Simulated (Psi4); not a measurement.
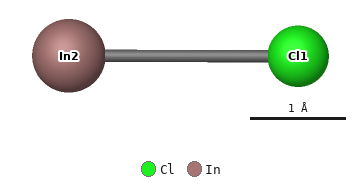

*The structure as given in the input (ball-and-stick view, seen on its broad side; atoms are numbered from 1 in the order of the input). Sticks mark near contacts.*

Bond lengths as drawn: Cl–In 2.41 Å.

**Geometry relaxation, with input and output: InCl (part 1 of 4)**

- system: InCl
- method: SCAN/def2-TZVPD, RKS, core potentials def2 (Psi4 1.11)

The geometry comes from this level: PBE0-D4/def2-TZVP.

What the program printed:
```
-----------------------------------------

    			 OPTKING 3.0: for geometry optimizations

    			        with contributions from

    			-----------------------------------------

		 -- Optimization Parameters --
	GEOM_MAXITER                   =              50
	ALG_GEOM_MAXITER               =              50
	PRINT                          =               1
	OPT_TYPE                       =             MIN
	STEP_TYPE                      =             RFO
	PROGRAM                        =            PSI4
	STEEPEST_DESCENT_TYPE          =         OVERLAP
	CONJUGATE_GRADIENT_TYPE        =        FLETCHER
	OPT_COORDINATES                =        INTERNAL
	RFO_FOLLOW_ROOT                =           False
	RFO_ROOT                       =               0
	ACCEPT_SYMMETRY_BREAKING       =           False
	DYNAMIC_LVL                    =               0
	DYNAMIC_LVL_MAX                =               0
	IRC_STEP_SIZE                  =             0.2
	IRC_DIRECTION                  =         FORWARD
	IRC_POINTS                     =              20
	IRC_MODE                       =          NORMAL
	IRC_CONVERGENCE                =            -0.7
	INTRAFRAG_STEP_LIMIT           =             0.5
	INTRAFRAG_STEP_LIMIT_MIN       =           0.001
	INTRAFRAG_STEP_LIMIT_MAX       =             1.0
	INTERFRAG_STEP_LIMIT           =             0.5
	INTERFRAG_STEP_LIMIT_MIN       =           0.001
	INTERFRAG_STEP_LIMIT_MAX       =             1.0
	ENSURE_BT_CONVERGENCE          =           False
	SIMPLE_STEP_SCALING            =           False
	CONSECUTIVE_BACKSTEPS          =               0
	RFO_NORMALIZATION_MAX          =             100
	RSRFO_ALPHA_MAX                =     100000000.0
	PRINT_TRAJECTORY_XYZ_FILE      =           False
	WRITE_TRAJECTORY               =           False
	FROZEN_DISTANCE                =
	FROZEN_BEND                    =
gradient() will perform analytic gradient computation.

   => Loading Basis Set <=

    Name: DEF2-TZVPD
    Role: ORBITAL
    Keyword: BASIS

    !!!  WARNING: ECP capability is in beta. Please check occupations closely.  !!!

         ---------------------------------------------------------
                                   SCF
                              RKS Reference
                        1 Threads,   1525 MiB Core
         ---------------------------------------------------------

  ==> Geometry <==

    Molecular point group: c1
    Full point group: C_inf_v

    Geometry (in Bohr), charge = 0, multiplicity = 1:

       Center              X                  Y                   Z               Mass
    ------------   -----------------  -----------------  -----------------  -----------------
         CL           0.000000000000     0.000000000000    -3.496727872044    34.968852682000
         IN           0.000000000000     0.000000000000     1.064163917956   114.903878776000

  Running in c1 symmetry.

  Rotational constants: A = ************  B =      0.10794  C =      0.10794 [cm^-1]
  Rotational constants: A = ************  B =   3236.10010  C =   3236.10010 [MHz]
  Nuclear repulsion =   78.274165763533730

  Charge       = 0
  Multiplicity = 1
  Electrons    = 38
  Nalpha       = 19
  Nbeta        = 19

  ==> Algorithm <==

  SCF Algorithm Type is PK.
  DIIS enabled.
  MOM disabled.
  Fractional occupation disabled.
  Guess Type is SAD.
  Energy threshold   = 1.00e-08
  Density threshold  = 1.00e-08
  Integral threshold = 1.00e-12

  ==> Primary Basis <==

  Basis Set: DEF2-TZVPD
    Blend: DEF2-TZVPD
    Number of shells: 34
    Number of basis functions: 102
    Number of Cartesian functions: 118
    Spherical Harmonics?: true
    Max angular momentum: 3

  Core potential: DEF2-TZVPD
    Number of shells: 4
    Number of ECP primitives: 18
    Number of ECP core electrons: 28
    Max angular momentum: 3

  ==> DFT Potential <==

   => LibXC <=

    Version 7.1.2

   => Composite Functional: SCAN <=

    Deriv               =              1
    GGA                 =           TRUE
    Meta                =           TRUE

    Exchange Hybrid     =          FALSE
    MP2 Hybrid          =          FALSE

   => Exchange Functionals <=

    1.0000   XC_MGGA_X_SCAN

   => Correlation Functionals <=

    1.0000   XC_MGGA_C_SCAN

   => LibXC Density Thresholds  <==

    XC_MGGA_C_SCAN:  1.00E-15
    XC_MGGA_X_SCAN:  1.00E-15

   => Molecular Quadrature <=

    Radial Scheme          =       TREUTLER
    Pruning Scheme         =           NONE
    Nuclear Scheme         =       TREUTLER

    Blocking Scheme        =         OCTREE
    BS radius alpha        =              1
    Pruning alpha          =              1
    Radial Points          =             99
    Spherical Points       =            590
    Total Points           =         112767
    Total Blocks           =            992
    Max Points             =            256
    Max Functions          =             97
    Weights Tolerance      =       1.00E-15

 [-0.00000000 -0.00000000 -0.00257305]]
	   0.111928

	         Geometry (au)                                       Gradient (au)
   0.0000000000   0.0000000000  -3.4967278720		   0.0000000033   0.0000000011   0.0007993432
   0.0000000000   0.0000000000   1.0641639180		  -0.0000000005  -0.0000000002  -0.0025730521

	        --- Internal Coordinate Step in ANG or DEG, aJ/ANG or AJ/DEG ---
	-------------------------------------------------------------------------------
	           Coordinate      Previous         Force          Change          New
	           ----------      --------        ------          ------        ------
	               R(1,2)       2.41352        0.01389        0.00797       2.42149
	-------------------------------------------------------------------------------

	                            ===> Fragment 1 <==

	 Z (Atomic Numbers)          Masses                          Geom
	      17.000000            34.968853          0.00000000  0.00000000 -3.50425867
	      49.000000            114.903879         0.00000000  0.00000000  1.07169472

	 - Coordinate -           - BOHR/RAD -       - ANG/DEG -
	 R(1,2)           =         4.575953           2.421490

	                                 ==> Convergence Check <==

	Measures of convergence in internal coordinates in au.

	Criteria marked as inactive (o), active & met (*), and active & unmet ( ).

	----------------------------------------------------------------------------------------------~
	   Step    Total Energy     Delta E     Max Force     RMS Force      Max Disp      RMS Disp   ~
	----------------------------------------------------------------------------------------------~
	  Convergence Criteria              o    1.50e-05 *    1.00e-05 *    6.00e-05 *    4.00e-05 *~
	----------------------------------------------------------------------------------------------~
	     1    -650.52087311   -6.51e+02 o    1.69e-03      1.69e-03      1.51e-02      1.51e-02    ~
	----------------------------------------------------------------------------------------------

 [ 0.00000000  0.00000000 -0.00115530]]

 	   0.096251

	   0.096251

	         Geometry (au)                                       Gradient (au)
   0.0000000000   0.0000000000  -3.5082752452		  -0.0000000000  -0.0000000000  -0.0006822820
   0.0000000000   0.0000000000   1.0676781456		   0.0000000000   0.0000000000  -0.0011553032

	Current energy:      -650.5208511445
	Energy change for the previous step:
		Actual       :         0.0000219685
		Projected    :        -0.0000126984

	        --- Internal Coordinate Step in ANG or DEG, aJ/ANG or AJ/DEG ---
	-------------------------------------------------------------------------------
	           Coordinate      Previous         Force          Change          New
	           ----------      --------        ------          ------        ------
	               R(1,2)       2.42149        0.00195        0.00130       2.42279
	-------------------------------------------------------------------------------

	                            ===> Fragment 1 <==

	 Z (Atomic Numbers)          Masses                          Geom
	      17.000000            34.968853          0.00000000  0.00000000 -3.50950386
	      49.000000            114.903879         0.00000000  0.00000000  1.06890676

	 - Coordinate -           - BOHR/RAD -       - ANG/DEG -
	 R(1,2)           =         4.578411           2.422791

	                                 ==> Convergence Check <==

	Measures of convergence in internal coordinates in au.

	Criteria marked as inactive (o), active & met (*), and active & unmet ( ).

	----------------------------------------------------------------------------------------------
	   Step    Total Energy     Delta E     Max Force     RMS Force      Max Disp      RMS Disp
	----------------------------------------------------------------------------------------------
	  Convergence Criteria              o    1.50e-05 *    1.00e-05 *    6.00e-05 *    4.00e-05 *
	----------------------------------------------------------------------------------------------
	     2    -650.52085114    2.20e-05 o    2.37e-04      2.37e-04      2.46e-03      2.46e-03    ~
	----------------------------------------------------------------------------------------------

 [ 0.00000000  0.00000000 -0.00092735]]

 	   0.095832

	   0.095832

	         Geometry (au)                                       Gradient (au)
   0.0000000000   0.0000000000  -3.5101591413		  -0.0000000000   0.0000000000  -0.0009126849
   0.0000000000   0.0000000000   1.0682514743		   0.0000000000   0.0000000000  -0.0009273456

	Current energy:      -650.5208454278
	Energy change for the previous step:
		Actual       :         0.0000057167
		Projected    :        -0.0000002906

	        --- Internal Coordinate Step in ANG or DEG, aJ/ANG or AJ/DEG ---
	-------------------------------------------------------------------------------
	           Coordinate      Previous         Force          Change          New
	           ----------      --------        ------          ------        ------
	               R(1,2)       2.42279        0.00006        0.00004       2.42283
	-------------------------------------------------------------------------------

	                            ===> Fragment 1 <==

	 Z (Atomic Numbers)          Masses                          Geom
	      17.000000            34.968853          0.00000000  0.00000000 -3.51019739
	      49.000000            114.903879         0.00000000  0.00000000  1.06828972

	 - Coordinate -           - BOHR/RAD -       - ANG/DEG -
	 R(1,2)           =         4.578487           2.422831

	                                 ==> Convergence Check <==

	Measures of convergence in internal coordinates in au.

	Criteria marked as inactive (o), active & met (*), and active & unmet ( ).

	----------------------------------------------------------------------------------------------
	   Step    Total Energy     Delta E     Max Force     RMS Force      Max Disp      RMS Disp
	----------------------------------------------------------------------------------------------
	  Convergence Criteria              o    1.50e-05 *    1.00e-05 *    6.00e-05 *    4.00e-05 *
	----------------------------------------------------------------------------------------------
	     3    -650.52084543    5.72e-06 o    7.33e-06 *    7.33e-06 *    7.65e-05      7.65e-05    ~
	----------------------------------------------------------------------------------------------

:09:39:42,15 INFO     [psi4.driver.task_planner:259] PLANNING Atomic:  keywords={'DFT_RADIAL_POINTS': 99, 'DFT_SPHERICAL_POINTS': 590, 'GEOM_MAXITER': 50, 'SCF__GUESS': 'READ', 'G_CONVERGENCE': 'GAU_TIGHT', 'SCF__INTS_TOLERANCE': 1e-12, 'PUREAM': 1, 'SCF_TYPE': 'PK', 'function_kwargs': {}}
:09:39:42,18 INFO     [psi4.driver.driver:644] Compute gradient(): method=scan, basis=def2-tzvpd, molecule=default, nre=77.97335488435584
 [-0.00000000  0.00000000 -0.00092026]]

 	   0.095820

	   0.095820

	         Geometry (au)                                       Gradient (au)
   0.0000000000   0.0000000000  -3.5102177852		  -0.0000000000   0.0000000000  -0.0009198366
   0.0000000000   0.0000000000   1.0682693215		  -0.0000000000   0.0000000000  -0.0009202633

	Current energy:      -650.5208452405
	Energy change for the previous step:
		Actual       :         0.0000001873
		Projected    :        -0.0000000003

	        --- Internal Coordinate Step in ANG or DEG, aJ/ANG or AJ/DEG ---
	-------------------------------------------------------------------------------
	           Coordinate      Previous         Force          Change          New
	           ----------      --------        ------          ------        ------
	               R(1,2)       2.42283        0.00000        0.00000       2.42283
	-------------------------------------------------------------------------------

	                            ===> Fragment 1 <==

	 Z (Atomic Numbers)          Masses                          Geom
	      17.000000            34.968853          0.00000000  0.00000000 -3.51021890
	      49.000000            114.903879         0.00000000  0.00000000  1.06827043

	 - Coordinate -           - BOHR/RAD -       - ANG/DEG -
	 R(1,2)           =         4.578489           2.422832

	                                 ==> Convergence Check <==

	Measures of convergence in internal coordinates in au.

	Criteria marked as inactive (o), active & met (*), and active & unmet ( ).

	----------------------------------------------------------------------------------------------
	   Step    Total Energy     Delta E     Max Force     RMS Force      Max Disp      RMS Disp
	----------------------------------------------------------------------------------------------
	  Convergence Criteria              o    1.50e-05 *    1.00e-05 *    6.00e-05 *    4.00e-05 *
	----------------------------------------------------------------------------------------------
	     4    -650.52084524    1.87e-07 o    2.13e-07 *    2.13e-07 *    2.23e-06 *    2.23e-06 *  ~
	----------------------------------------------------------------------------------------------

	                      ===> Final Convergence Report <===

	----------------------------------------------------------------------------
	|   Required Criteria    |  One or More Criteria  |   Alternate Criteria   |
	----------------------------------------------------------------------------
	| [x]     max_force      |                        | [ ]   flat_potential   |
	| [x]     rms_force      |                        |                        |
	| [x]      max_disp      |                        |                        |
	| [x]      rms_disp      |                        |                        |
	----------------------------------------------------------------------------

	Fragment 1 (Ang)

	   Cl   0.0000000000   0.0000000000  -1.8575278457
	   In   0.0000000000   0.0000000000   0.5653043690

	==> Optimization Summary <==

	Measures of convergence in internal coordinates in au. (Any backward steps not shown.)

	---------------------------------------------------------------------------------------------------------------  ~

	 Step         Total Energy             Delta E       MAX Force       RMS Force        MAX Disp        RMS Disp   ~
```

Cost: the Psi4 run behind this (2 atoms in its input) took 95 s of wall time on one thread of Intel Xeon Platinum 8259CL (Skylake/Cascade Lake). The host was shared with other jobs, which can slow a run.
